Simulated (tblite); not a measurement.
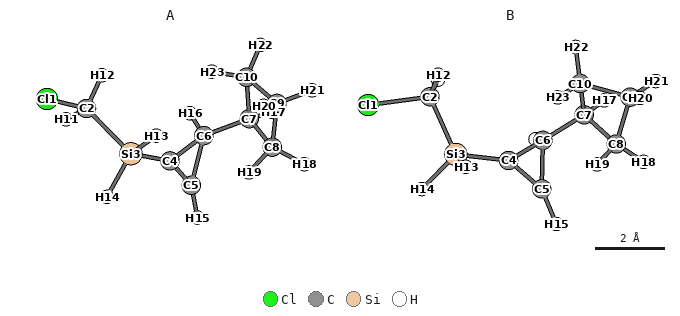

Two geometries of C8H13ClSi, drawn at one scale. One is the start of a relaxation, the other its converged end. A ball-and-stick model, seen at a tilt.

Level of theory: GFN2-xTB geometry optimisation, gas phase (tblite 0.8.0). 

Which one is relaxed?

Structure A is the relaxed one. The energy falls by 24.4 kcal/mol in 226 geometry steps. H11 moves most after the best rigid fit: 1.48 Å. Largest moves by element: H 1.48 Å, Cl 1.30 Å, C 0.74 Å, Si 0.49 Å. Among the contacts that change: C2–Si3 1.841 → 1.914 Å, C4–C6 1.479 → 1.522 Å, C5–H15 1.105 → 1.063 Å, C10–H23 1.126 → 1.089 Å. Bond angles that change, for instance: C5–C6–C7 112.5° → 122.1°, Si3–C4–C5 145.1° → 153.6°, H20–C9–H21 116.6° → 108.8°. Among other motions, torsion angles change about Si3–C4 by about 60°, C2–Si3 by about 35°, C9–C10 by about 25°.

Timing: the GFN2-xTB geometry optimisation behind this (23 atoms in its input) took 4.6 s of wall time on one thread of Arm Neoverse N1, with a peak memory of 0.18 GiB. The host was shared with other jobs.
